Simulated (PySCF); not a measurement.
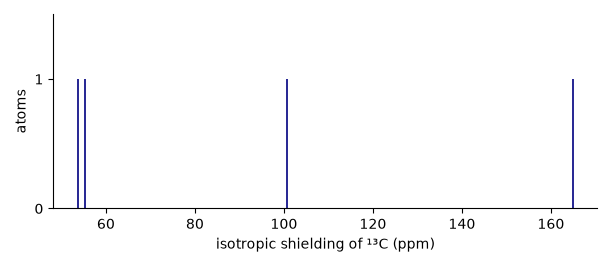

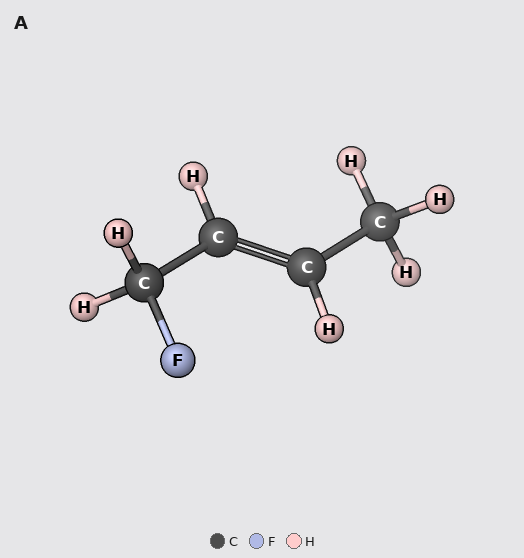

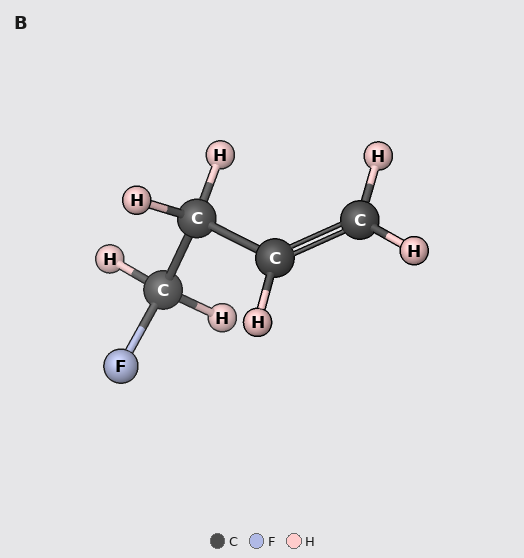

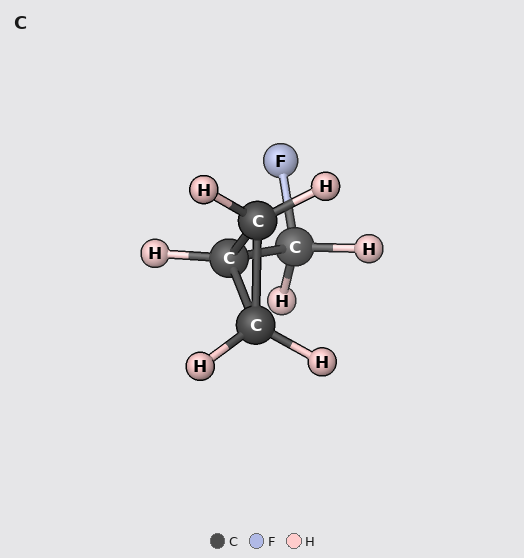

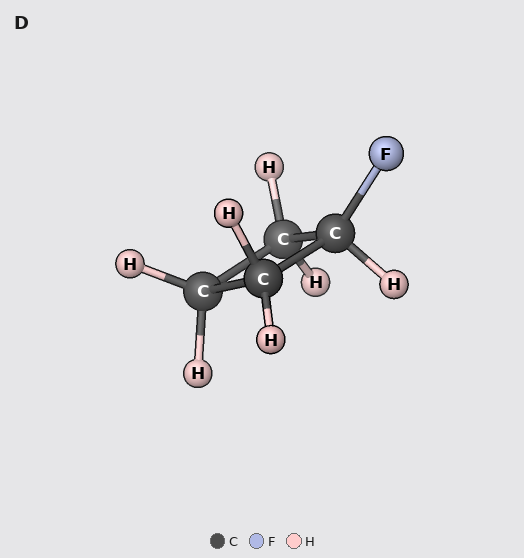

The sticks are computed shieldings of one of the molecules, for one fixed geometry (GFN2-xTB) with near-equal lines merged to their mean. Low shielding means a high chemical shift. Method: GIAO PBE0/pcSseg-1 NMR shielding, non-relativistic, gas phase (PySCF 2.14.0).

Match the spectrum to a structure.

Answer. A, `C/C=C/CF`. Its 4 C atoms give lines at 53.7, 55.2, 100.6, 164.9 ppm.

Run times: 4 timed runs behind this (PBE0/pcSseg-1 NMR shielding; inputs of 12 atoms) took 6.4 to 7.9 s of wall time each, on one thread (processor not recorded).
